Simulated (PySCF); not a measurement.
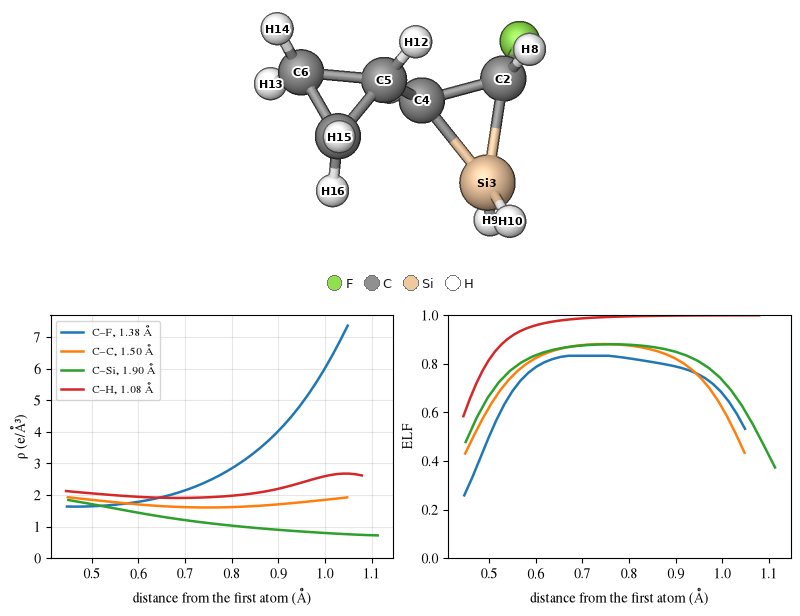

The picture shows: C₅H₉FSi. Total electron density and ELF along straight lines between neighbouring atoms. The curves leave out the atomic cores. The structure is drawn too.

Geometry: GFN2-xTB.

Theory: PySCF 2.14.0, PBE0/pcSseg-1, SCF density, gas phase, non-relativistic.

Input

```
{"job": {"kind": "nmr", "xc": "PBE0", "basis": "pcSseg-1", "pop": false}, "charge": 0, "multiplicity": 1}
F      2.785554     0.570809    -1.304849
C      1.948526     0.494548    -0.215845
Si     1.680559    -1.150576     0.685835
C      0.581623    -0.132904    -0.483912
C     -0.636084     0.618666    -0.037396
C     -1.957446     0.367715    -0.700651
C     -1.732600    -0.089038     0.707054
H      1.960700     1.454836     0.292053
H      2.340613    -2.318229     0.140774
H      1.430369    -1.047024     2.109675
H      0.500333    -0.510916    -1.499383
H     -0.433135     1.638831     0.269584
H     -1.996828    -0.382901    -1.475652
H     -2.618994     1.203280    -0.873448
H     -2.240440     0.430989     1.505018
H     -1.612749    -1.148087     0.881142
```

Command:

```sh
OMP_NUM_THREADS=1 python ens_run.py task.json out
```

Q: What kind of bonding do the profiles show?

A: C–F (1.38 Å): ρ at the midpoint is about 2.1 e/Å³, with its minimum of 1.6 e/Å³ about 0.5 Å from C; the ELF peaks at about 0.85 between the atoms, as expected for a shared but strongly polarised pair.
C–C (1.50 Å): the density is about 1.6 e/Å³ at the midpoint; the ELF peaks at about 0.90 between the atoms (a shared electron pair).
C–Si (1.90 Å): ρ at the midpoint is about 0.85 e/Å³; the ELF peaks at about 0.90 between the atoms, as expected for localised, covalent bonding.
C–H (1.08 Å): the density is about 2 e/Å³ at the midpoint; the ELF climbs to about 1 towards the hydrogen, as it does in any bond to H: a covalent bond by its length.

The PBE0/pcSseg-1 NMR shielding run behind this (16 atoms in its input) took 21 s (wall time) on one thread of Arm Neoverse V2, with a peak memory of 0.84 GiB. The host was shared with other jobs.
